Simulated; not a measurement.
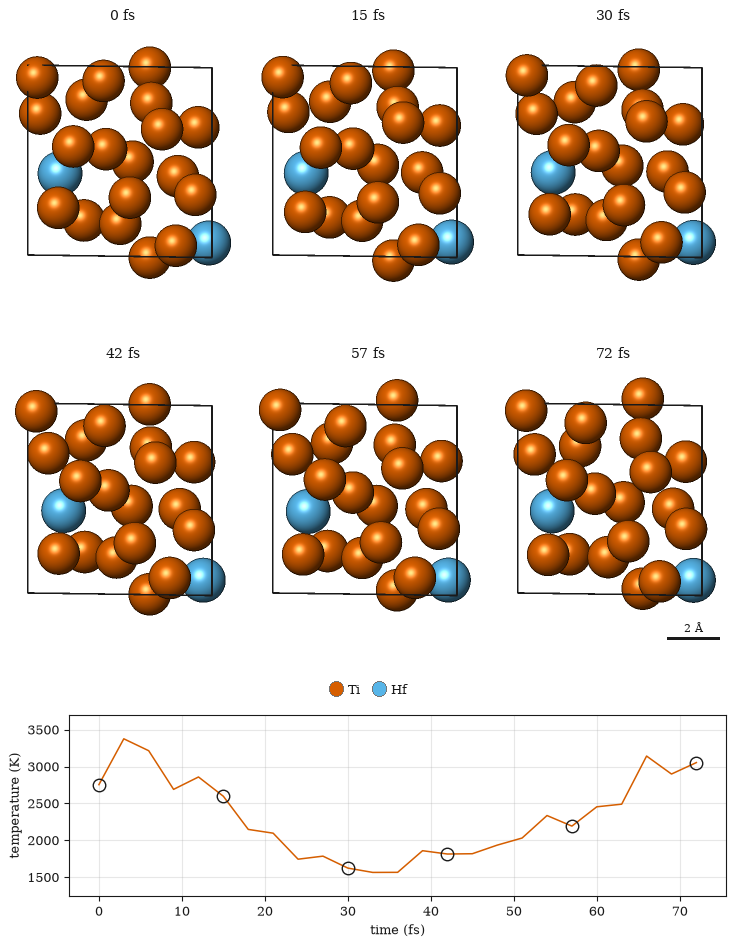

Molecular dynamics of an amorphous cell of composition HfTi₉ (20 atoms in the cell), 72 fs long. Frames and the history of the run. The picture is a spheres-only view of the simulation cell, seen along the a axis.

The calculation used DFT PBE, scalar-relativistic, plane waves, PAW. Set-up: plane-wave cutoff 320 eV; k-point mesh 1 × 1 × 1; Fermi-Dirac smearing 0.25 eV; volume 1.05 times that of the reference cell; set temperature 2900 K; time step 3 fs.

Input file:
```yaml
crystal:
  lattice:
    - [7.212305, 0.373017, 0.232064]
    - [0.373017, 7.203418, -0.033506]
    - [0.232064, -0.033506, 7.411684]
  atoms:
    - { symbol: Ti, position: [0.5500200932, 0.4245137803, 0.5629630709] }
    - { symbol: Ti, position: [0.8197779195, 0.7288849278, 0.6727365673] }
    - { symbol: Ti, position: [0.0638961189, 0.6624934111, 0.9952492077] }
    - { symbol: Ti, position: [0.7463516903, 0.4108458414, 0.9221499883] }
    - { symbol: Ti, position: [0.9861835229, 0.9094385947, 0.3292837621] }
    - { symbol: Ti, position: [0.921299169, 0.050668366, 0.9353444128] }
    - { symbol: Ti, position: [0.5678595988, 0.0666145089, 0.7457985016] }
    - { symbol: Ti, position: [0.4946015437, 0.8150656393, 0.4259526183] }
    - { symbol: Ti, position: [0.4089750318, 0.5013957928, 0.1714684986] }
    - { symbol: Ti, position: [0.05308745, 0.304395717, 0.1858859059] }
    - { symbol: Ti, position: [0.223706778, 0.3190793801, 0.8226670628] }
    - { symbol: Ti, position: [0.6761877134, 0.8037648839, 0.0596743703] }
    - { symbol: Ti, position: [0.1733510387, 0.9254818799, 0.6851597017] }
    - { symbol: Ti, position: [0.8021894907, 0.5540615297, 0.3096844024] }
    - { symbol: Ti, position: [0.4282045472, 0.6707009836, 0.8095900739] }
    - { symbol: Ti, position: [0.6648945986, 0.1646259917, 0.2506247823] }
    - { symbol: Ti, position: [0.1624079313, 0.5686050347, 0.4989852233] }
    - { symbol: Ti, position: [0.9092854891, 0.2461452924, 0.5747971863] }
    - { symbol: Hf, position: [0.3162234603, 0.9826534166, 0.076518787] }
    - { symbol: Hf, position: [0.303095307, 0.1745239386, 0.4316003786] }
  symmetry: { detect: false }
basis:
  ecutwfc: 320
kpoints:
  mp_grid: { grid: [1, 1, 1], shift: [0.25, 0.25, 0.25] }
hamiltonian:
  xc: pbe
scf:
  occupations: { method: fermi_dirac, width: 0.2499 }
  lower_state_search: "off"
  convergence: { dr2_threshold: 1.0e-06 }
output:
  forces: true
  stress: true
md:
  timestep: 3.0
  n_steps: 24
  ensemble: nvt_langevin
  friction: 0.03
  temperature: 2900.0
  initial_velocities: maxwell_boltzmann
  seed: 41261
```

Command:
```bash
dft run input.yaml --threads 2 --pin off --max-ram 5120MiB --backend cpu --events-out ev --progress --plain --runs-dir out
```

Describe the run.

Answer. In the second half of the run the atoms are, in the root-mean-square, this far from where they began (common drift taken out): Ti 0.32 Å, Hf 0.29 Å. The run lasts only 72 fs, too short to tell vibration from diffusion. Over the second half the temperature averages 2277 K (spread ±489 K). The potential energy still changes at the end, so equilibrium isn't shown. The potential energy in the second half lies on average 179 meV per atom above the first frame. The mean pressure there is 1.6 GPa.

Limits of the set-up: the k-point mesh may be coarse for a cell with partly filled bands; the cutoff lies below the recommended one; the periodic images lie only 7.2 Å apart, so the values are limited by the cell's size.

The run took 2.2 min on 2 threads of Intel(R) Xeon(R) Platinum 8175M CPU @ 2.50GHz (Skylake/Cascade Lake), with other jobs on the host, peak memory 0.69 GiB.
